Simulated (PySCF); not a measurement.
## Single-point calculation of CH3ClSi2

System: CH3ClSi2.
Method: RKS B3LYP-D4/def2-TZVPP, density fitting (PySCF 2.14.0).

The geometry comes from this level: PBE0-D4/def2-TZVP.

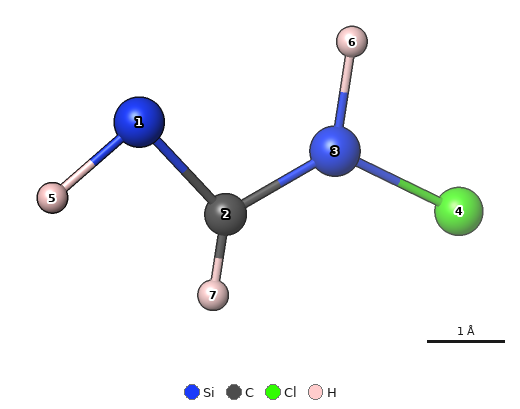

Fig. 1: The structure (ball-and-stick view, seen at an oblique angle; atoms are numbered from 1 in the order of the input). Bond lengths as drawn: Cl–Si 2.03 Å, C–H 1.09 Å, C–Si 1.71 to 1.84 Å and H–Si 1.47 to 1.53 Å.

Input
```python
import json, numpy as np
from pyscf import gto, scf, dft, mp, cc
EV, BOHR = 27.211386245988, 0.529177210903
mol = gto.M(atom="""
Si -1.191915 1.360441 -0.681383
C -0.900600 -0.313195 0.019800
Si 0.761816 -0.449739 0.395925
Cl 1.700757 -2.062912 1.190240
H -2.691137 1.181109 -0.913013
H 1.734069 0.631708 0.173423
H -1.618506 -1.109897 0.185010
""", basis="def2-tzvpp", charge=0, spin=0, max_memory=4335, verbose=0)
def mean_field(mol, dm=None):
    mf = dft.RKS(mol, xc="b3lypg").density_fit()
    mf.conv_tol = 1e-9; mf.grids.level = 4
    mf.kernel(dm0=dm)
    if not mf.converged: mf = mf.newton().run(mf.mo_coeff, mf.mo_occ)
    assert mf.converged
    return mf
def d4(mol):
    from pyscf.dispersion.dftd4 import DFTD4Dispersion
    real = gto.M(atom=[(mol.atom_pure_symbol(i), mol.atom_coord(i)) for i in range(7)], unit='B', charge=mol.charge, spin=None, basis='def2-svp', verbose=0)
    r = DFTD4Dispersion(real, xc="b3lyp", atm=True).get_dispersion(grad=True); return r["energy"], r["gradient"]
def energy_and_gradient(mol, dm=None):
    mf = mean_field(mol, dm); e, g = d4(mol)
    return mf, (mf.e_tot + e) * EV, (mf.nuc_grad_method().kernel()[:7] + g) * EV / BOHR
out = {}
mf = mean_field(mol); e = d4(mol)[0]
out.update(energy=(mf.e_tot + e) * EV, converged=True, dispersion=e * EV)
out['s2'] = mf.spin_square()[0]; out['nelec'] = mol.nelec
print(f"Total energy {out['energy']:.6f} eV, <S^2> {out['s2']:.4f}")
json.dump(out, open("out.json", "w"), default=float)
```

Run on 2 threads of INTEL XEON PLATINUM @ 2.30GHz, 23 GiB of memory available, shared host.

Launched with:
```bash
OMP_NUM_THREADS=2 python run.py
```

Log
```
Total energy -29365.579032 eV, <S^2> 0.0000
```

Summary

```json
{"quantity": "outcome", "value": "converged"}
{"quantity": "total energy", "value": "−29365.5790 eV"}
{"quantity": "dispersion energy", "value": "−0.3570 eV"}
{"quantity": "wall time", "value": "11 s (CPU time 20 s)"}
{"quantity": "peak memory", "value": "0.75 GiB"}
```

Hardware: 2 threads of Intel Xeon Platinum 8581C. The machine was shared with other jobs.
